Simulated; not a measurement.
A series of calculations on BSiH$_{3}$F

## 1. Relaxation

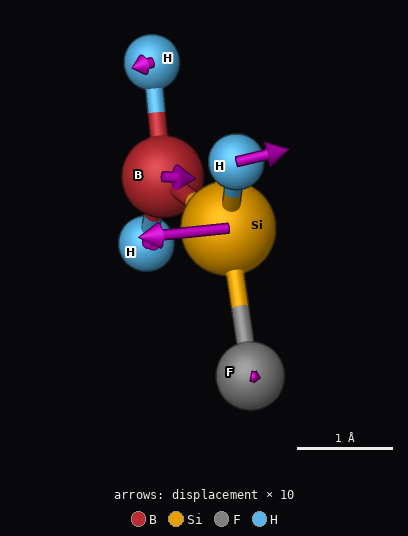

This is a constrained relaxation of BSiH₃F (charge −1). The starting structure is drawn; purple arrows show the displacements, magnified 10 times. The two geometries are superimposed by the best rigid fit.

Style: ball-and-stick. Shown from a free direction.

These are results of RKS PBE0-D4/def2-TZVPD, not measurements.

Input file:
```yaml
crystal:
  periodic: [false, false, false]
  atoms:
    - {symbol: B, position_ang: [0.344718, -0.485669, -0.859544]}
    - {symbol: Si, position_ang: [-0.332808, 0.374387, 0.622795]}
    - {symbol: F, position_ang: [-0.091189, 1.952517, 1.055482]}
    - {symbol: H, position_ang: [0.059038, -1.661154, -0.910060]}
    - {symbol: H, position_ang: [0.873857, 0.050354, -1.800855]}
    - {symbol: H, position_ang: [-0.801703, -0.170146, 1.765651]}
basis:
  gaussian: {orbitals: def2-TZVPD}
total_charge: -1
hamiltonian: {xc: pbe0, dispersion: d4}
relax: {f_tol: 0.005, max_steps: 200, constraints: [{distance: [1, 5]}]}
```

**Atoms of which element are displaced furthest, and by how much?**

Silicon: up to 0.10 Å, against 0.06 Å for hydrogen.

**What did the optimiser do to the structure, and how much energy did it gain?**

After 7 geometry steps the energy has fallen by 0.08 kcal/mol. The largest force component goes from 0.099 to 0.0016 eV/Å. The largest move after the best rigid fit is that of Si2, 0.10 Å. Largest moves by element: Si 0.10 Å, H 0.06 Å, B 0.04 Å, F 0.01 Å. The run took roughly 21 core-seconds on a shared host.

## 2. Relaxation

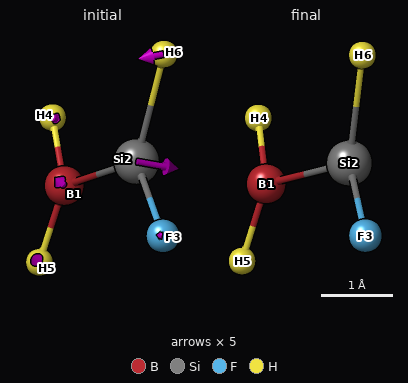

The structure of BSiH$_{3}$F (charge −1) before (left) and after (right) a constrained relaxation, at one scale. The purple arrows give the displacements, 5 times their true length.

The picture is a ball-and-stick view, seen from a free direction.

The calculation used RKS PBE0-D4/def2-TZVPD. Set-up: held fixed: the distance between atoms 2 (Si) and 6 (H), counting from 1; force threshold 0.005 eV/Å; at most 200 steps.

> Summarise the run.

Over 9 accepted moves (10 points after the start) the energy falls by 0.28 kcal/mol. The largest force component goes from 0.16 to 0.00089 eV/Å. The line search rejected the trial step at point 9 of the run, counted from 0. The largest move after the best rigid fit is that of Si2, 0.14 Å. Largest moves by element: Si 0.14 Å, H 0.08 Å, B 0.05 Å, F 0.02 Å. Among the contacts that change: B1–Si2 1.843 → 1.861 Å. Among the angles between lasting bonds that change: B1–Si2–H6 128.3° → 123.1°, B1–Si2–F3 127.0° → 124.7°.

## 3. Scan

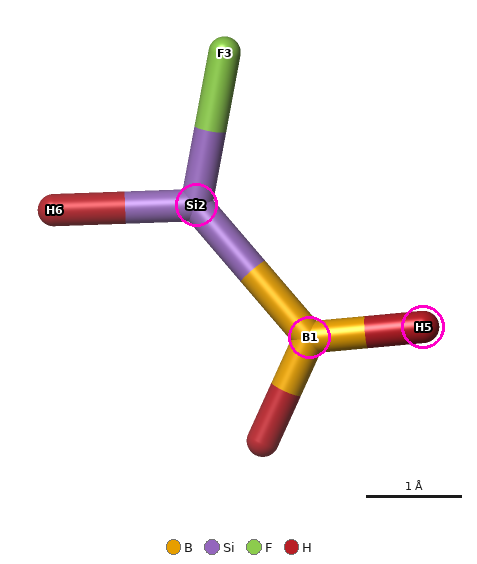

A scan of BSiH₃F (charge −1): the H5–B1–Si2 angle is varied, with the rest of the molecule carried along rigidly. The picture shows the minimum geometry. The ringed atoms are those of the scanned coordinate. Style: stick. Shown onto the plane of the angle.

Levels of theory: B3LYP-D4, PBE0-D4 (def2-TZVPPD), on geometries moved rigidly from the minimum at PBE0-D4/def2-TZVPD. Energies are counted from the PBE0-D4/def2-TZVPD minimum geometry at the same level.

```xyz
6

B     0.3447   -0.4857   -0.8595
Si   -0.3328    0.3744    0.6228
F    -0.0912    1.9525    1.0555
H     0.0590   -1.6612   -0.9101
H     0.8739    0.0504   -1.8009
H    -0.8536   -0.2304    1.8922
```

What energies does the calculation give (the angle: 101.6, 107.6, 113.6, 119.6, 125.6, 131.6, 137.6, 143.6, 149.6°)?

Answer. Energies in meV.

```tsv
angle (°)	B3LYP-D4	PBE0-D4
101.6	299	287
107.6	169	162
113.6	76	72
119.6	19	18
125.6	0	0
131.6	19	19
137.6	75	74
143.6	171	167
149.6	305	297
```

With B3LYP-D4: of the computed points the lowest is at the angle 125.6°, 0 meV. The end points stand at 299 meV (101.6°) and 305 meV (149.6°). The curvature at the lowest point is about 3.4 eV/rad². At 149.6° the levels give PBE0-D4 297 meV, B3LYP-D4 305 meV.

The computed profile:

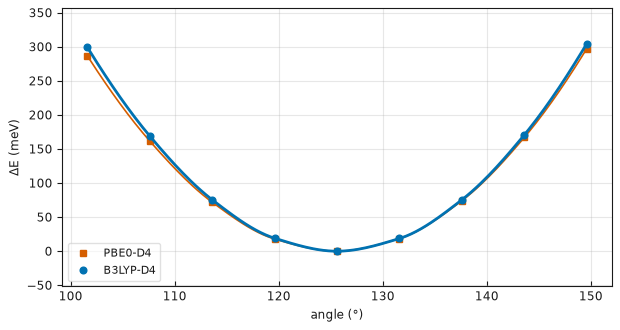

## 4. Scan

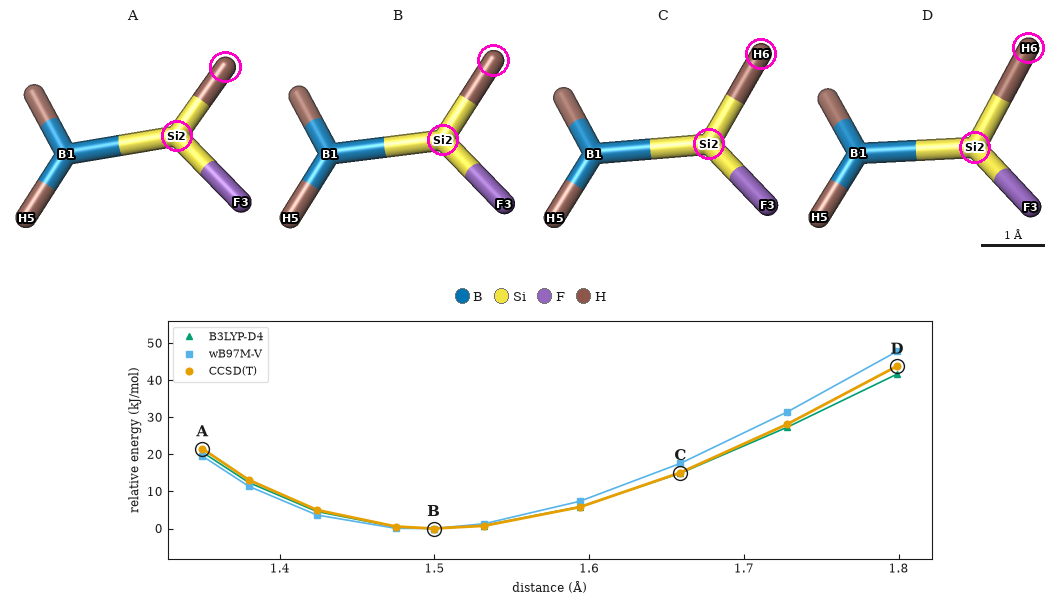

Energy scan for BSiH₃F (charge −1), in which the Si–H bond length is varied, with all other coordinates relaxed. The lettered frames are marked on the plot, at the values of CCSD(T). The picture is a stick view, seen at a tilt. The ringed atoms are those of the scanned coordinate.

Single-point energies from the program with CCSD(T), wB97M-V, B3LYP-D4 in the def2-TZVPPD basis, on geometries relaxed under the constraint at PBE0-D4/def2-TZVPD. Coupled cluster with a frozen core. Energies are counted from the PBE0-D4/def2-TZVPD minimum geometry at the same level.

Describe the profile.

With CCSD(T): the lowest computed point lies at the distance 1.499 Å (0.0 kJ/mol). At the ends of the scan the energy is 21.5 kJ/mol (1.350 Å) and 43.8 kJ/mol (1.799 Å). The curvature at the lowest point is about 16 eV/Å² (2.6 mdyn/Å). The well is steeper on the short side, as for any bond. At 1.799 Å the levels give B3LYP-D4 41.6 kJ/mol, CCSD(T) 43.8 kJ/mol, wB97M-V 47.8 kJ/mol. Closest to CCSD(T) there is B3LYP-D4. At 1.475 Å to 1.799 Å the mean-field solution behind CCSD(T) isn't stable (a lower one of broken symmetry exists), so those energies are less reliable.

The computed points:

Energies in kJ/mol.

```
distance (Å)  CCSD(T)  wB97M-V  B3LYP-D4
       1.350     21.5     19.5      20.6
       1.380     13.1     11.4      12.4
       1.424      5.0      3.7       4.6
       1.475      0.5      0.1       0.4
       1.499      0.0      0.0       0.0
       1.532      0.7      1.3       0.8
       1.594      5.8      7.4       5.9
       1.659     15.1     17.6      14.9
       1.728     28.1     31.4      27.3
       1.799     43.8     47.8      41.6
```
